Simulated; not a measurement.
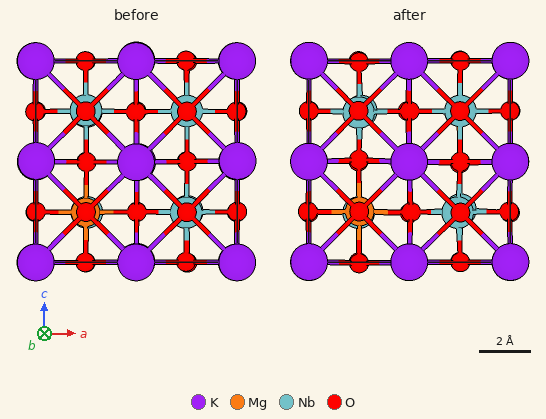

The structure of a defect cell of composition K$_{8}$Mg$_{2}$Nb$_{6}$O$_{24}$ before (left) and after (right) a relaxation, at one scale.

A ball-and-stick model of the cell of the calculation, seen along the b axis.

Level of theory: DFT, PBEsol, PAW, plane waves. (plane-wave cutoff 420 eV; k-point mesh 1 × 1 × 1; mesh shifted by (0.25, 0.25, 0.25); collinear spin; atoms relaxed in a fixed cell; force threshold 0.03 eV/Å; at most 80 steps)

Describe what moved and what it gained.

The atom that moves furthest is an O atom (0.10 Å roughly along [−1 0 3]). Largest moves by element: O 0.10 Å, Nb 0.09 Å, Mg 0.05 Å, K 0.04 Å. The lattice vectors keep their values. Near-neighbour distances that change, for instance: Nb–O 2.049 → 1.867 Å, Nb–O 1.991 → 1.835 Å, Nb–O 1.956 → 1.835 Å, Nb–O 1.964 → 1.867 Å. Bond angles that change, for instance: O–Nb–O 179.4° → 173.4°, O–Nb–O 179.2° → 173.8°, O–Nb–O 92.5° → 87.7°. The energy falls by 0.880 eV per cell of the calculation in 13 geometry steps. Largest force component: 2.1 eV/Å at the start, 0.021 eV/Å at the end. The program noted that the starting moments weren't kept. Cost: 17 s on 1 × NVIDIA GB200 with 8 threads of Arm Neoverse-V2, peak memory 1.7 GiB.

Limits of the set-up: the periodic images lie only 8.0 Å apart, so the values are limited by the cell's size.
